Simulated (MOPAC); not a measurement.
# PM3 run of C2H3F (SMILES C=CF)

Aim: the vertical ionisation energy of C2H3F at PM3, from 2 runs. 

Program for the calculation: MOPAC 23.2.5.

19 further runs of the same task are left out: 19 set aside as unsound or not needed.

## 1. The molecule

C2H3F has 6 atoms, charge 0, and is taken as a singlet. SMILES: `C=CF`. The shape was relaxed beforehand at PM3.

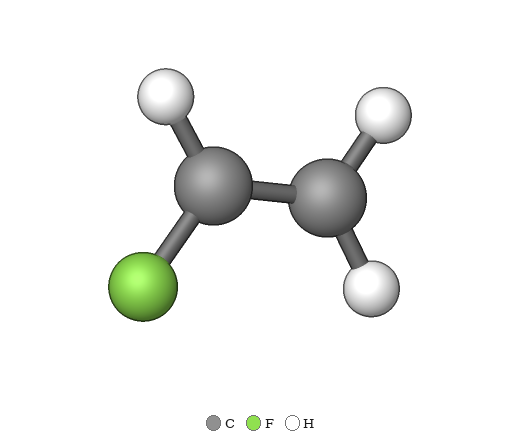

Viewed from a chosen angle; carbon grey, fluorine green, hydrogen white.

## 2. Vibrational wavenumbers at PM3

Contents of mol.mop:

```
PM3 THERMO(298,398,100) FORCE AUX(PRECISION=9) THREADS=1
C2H3F charge 0

C     -0.531849 +1     0.074957 +1    -0.436033 +1
C      0.506246 +1    -0.015238 +1     0.395011 +1
F      0.983562 +1    -1.194673 +1     0.809534 +1
H     -1.062504 +1    -0.784173 +1    -0.835106 +1
H     -0.907808 +1     1.038167 +1    -0.763487 +1
H      1.067932 +1     0.820592 +1     0.819453 +1
```

Started as:

```bash
mopac mol.mop
```

mol.out (excerpt; [...] marks lines left out):

```text
MOPAC v23.2.5
PM3 CALCULATION RESULTS
[...]
           Empirical Formula: C2 H3 F  =     6 atoms
      MOLECULAR POINT GROUP   :   Cs
[...]
 DIPOLE           X         Y         Z       TOTAL
 POINT-CHG.    -0.546    -1.037     0.000     1.172
 HYBRID        -0.122    -0.161    -0.000     0.202
 SUM           -0.667    -1.198     0.000     1.371
          GRADIENT NORM =   0.01264
[...]
          ZERO POINT ENERGY      27.288 KCAL/MOL
[...]
 FREQUENCY           513.29         C 1 -- C 2         +26.7% (139.1%)      0.0%
[...]
 FREQUENCY           667.65         C 1 -- H 5         +47.7% ( 81.1%)      0.0%
[...]
 FREQUENCY          1872.17         C 1 -- C 2         +43.0% ( 96.8%)     95.5%
[...]
 FREQUENCY          3033.67         C 2 -- H 6         +96.0% ( 99.6%)     99.9%
[...]
 FREQUENCY          3151.16         C 1 -- H 4         +76.3% ( 87.6%)     98.4%
[...]
 FREQUENCY          3156.94         C 1 -- H 5         +75.0% ( 88.6%)     99.2%
[...]
   TEMP. (K)   PARTITION FUNCTION   H.O.F.    ENTHALPY  HEAT CAPACITY ENTROPY
                                   KCAL/MOL   CAL/MOLE    CAL/K/MOL  CAL/K/MOL
 298.00  VIB.     0.1182D+01                   324.1630     3.9465     1.4193
         ROT.     0.1099D+05                   888.2803     2.9808    21.4712
         INT.     0.1299D+05                  1212.4433     6.9273    22.8905
         TRA.     0.3021D+27                  1480.4672     4.9680    37.4039
         TOT.                      -28.626    2692.9105    11.8953    60.2945
 298.00  VIB.     0.1182D+01                   324.1630     3.9465     1.4193
         ROT.     0.1099D+05                   888.2803     2.9808    21.4712
[...]
           FORCE CONSTANT IN CARTESIAN COORDINATES (Millidynes/A)
    ATOM   CHEMICAL       X               Y               Z
   NUMBER   SYMBOL  FORCE CONSTANT  FORCE CONSTANT  FORCE CONSTANT
      1       C       15.365020        9.298697        1.910058
      2       C       16.099999       11.518460        2.039231
      3       F        3.801286        7.260808        0.305546
      4       H        2.177572        3.985424        0.345629
      5       H        1.934185        4.202716        0.333989
      6       H        2.298477        3.421131        0.324720
[...]
 * JOB ENDED NORMALLY *
[...]
```

Run time: 0.08 s. Hardware: 1 thread of Arm Neoverse N1, shared host.

## 3. The doublet cation: the energy at PM3

Edit mol.mop of step 2 so:

```diff
@@ -1,3 +1,3 @@
-PM3 THERMO(298,398,100) FORCE AUX(PRECISION=9) THREADS=1
-C2H3F charge 0
+PM3 DOUBLET 1SCF DISP CHARGE=1 AUX(PRECISION=6) THREADS=1
+
```

Started as:

```bash
mopac mol.mop
```

mol.out (excerpt; [...] marks lines left out):

```text
MOPAC v23.2.5
PM3 CALCULATION RESULTS
[...]
           Empirical Formula: C2 H3 F  =     6 atoms
      MOLECULAR POINT GROUP   :   Cs
[...]
     SCF FIELD WAS ACHIEVED
[...]
                              SUM =        213.24587 KCAL/MOL = FINAL HEAT OF FORMATION
          TOTAL ENERGY            =       -712.36795 EV
          ELECTRONIC ENERGY       =      -1533.92341 EV
          CORE-CORE REPULSION     =        821.55546 EV
          COSMO AREA              =         79.73 SQUARE ANGSTROMS
          COSMO VOLUME            =         61.28 CUBIC ANGSTROMS
          IONIZATION POTENTIAL    =         19.037832 EV
          ALPHA SOMO LUMO (EV)    =        -19.038 -7.875
          BETA  SOMO LUMO (EV)    =        -20.435-10.385
          NO. OF ALPHA ELECTRONS  =          9
          NO. OF BETA  ELECTRONS  =          8
          MOLECULAR WEIGHT        =         46.0441         POINT GROUP:  Cs
[...]
                             CARTESIAN COORDINATES
   1    C       -0.531849000     0.074957000    -0.436033000
   2    C        0.506246000    -0.015238000     0.395011000
   3    F        0.983562000    -1.194673000     0.809534000
   4    H       -1.062504000    -0.784173000    -0.835106000
   5    H       -0.907808000     1.038167000    -0.763487000
   6    H        1.067932000     0.820592000     0.819453000
           Empirical Formula: C2 H3 F  =     6 atoms
      MOLECULAR POINT GROUP   :   Cs
[...]
              NET ATOMIC CHARGES AND DIPOLE CONTRIBUTIONS
  ATOM NO.   TYPE          CHARGE      No. of ELECS.   s-Pop       p-Pop
    1          C           0.173294        3.8267     1.21442     2.61228
    2          C           0.362770        3.6372     1.21217     2.42506
    3          F           0.022072        6.9779     1.77627     5.20166
    4          H           0.142280        0.8577     0.85772
    5          H           0.142439        0.8576     0.85756
    6          H           0.157144        0.8429     0.84286
 DIPOLE           X         Y         Z       TOTAL
 POINT-CHG.    -1.820     2.883    -1.534     3.739
 HYBRID        -0.078     0.094    -0.065     0.139
 SUM           -1.898     2.977    -1.600     3.876
[...]
                    (S**2)  =    0.755797
[...]
 * JOB ENDED NORMALLY *
[...]
```

Run time: 0.04 s. Hardware: 1 thread of Arm Neoverse N1, shared host.

## 4. What came out

At PM3:

```
                                          quantity           value
                     run 2, PM3: heat of formation  -28.6 kcal/mol
            run 2, PM3: lowest harmonic wavenumber        513 cm⁻¹
           run 2, PM3: highest harmonic wavenumber       3157 cm⁻¹
                     run 2, PM3: zero-point energy    114.2 kJ/mol
                      doublet cation: total energy    -26.17904 Eh
        doublet cation: HOMO energy (over α and β)       -19.04 eV
                 doublet cation: heat of formation  213.2 kcal/mol
                              doublet cation: ⟨S²⟩           0.756
vertical ionisation energy (to the doublet cation)       10.489 eV
```

Removing an electron at fixed nuclei costs 10.49 eV (1012 kJ/mol). All 12 modes (run 2, PM3) are real, so the shape is a minimum at this level.
